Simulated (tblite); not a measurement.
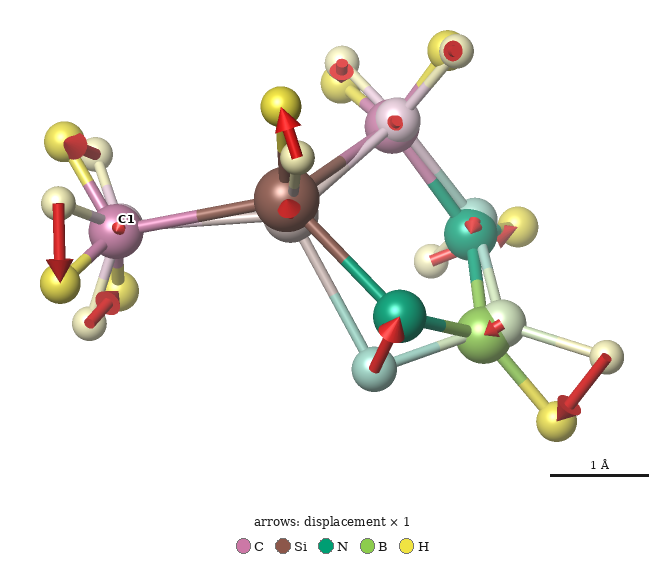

This is a relaxation of C2H8BN2Si (multiplicity 2). The starting structure is drawn faded, the final one solid; red arrows show the displacements, at their true length. The two geometries are superimposed by the best rigid fit.

A ball-and-stick model, seen at a tilt.

Method: tblite, GFN2-xTB geometry optimisation, gas phase. 

Q: What did the optimiser do to the structure, and how much energy did it gain?

A: After 129 geometry steps the energy has fallen by 141.0 kJ/mol. The largest moves after the best rigid fit, 0.96 Å, are those of H atoms. By element the largest moves are H 0.96 Å, N 0.76 Å, Si 0.29 Å, B 0.22 Å, C 0.15 Å. Near-neighbour distances that change, for instance: C–Si 1.854 → 1.997 Å, B–N 1.532 → 1.407 Å, N–Si 1.803 → 1.680 Å, B–N 1.527 → 1.425 Å. Among the angles between lasting bonds that change: Si–N–B 98.7° → 116.1°, B–N–H 110.6° → 127.1°, C–Si–N 99.2° → 88.4°. Groups turn about C–Si by about 50°.

Run time: the GFN2-xTB geometry optimisation behind this (14 atoms in its input) took 0.81 s (wall time) on one thread of Arm Neoverse V1, with a peak memory of 0.16 GiB. The host was shared with other jobs, which can slow a run.
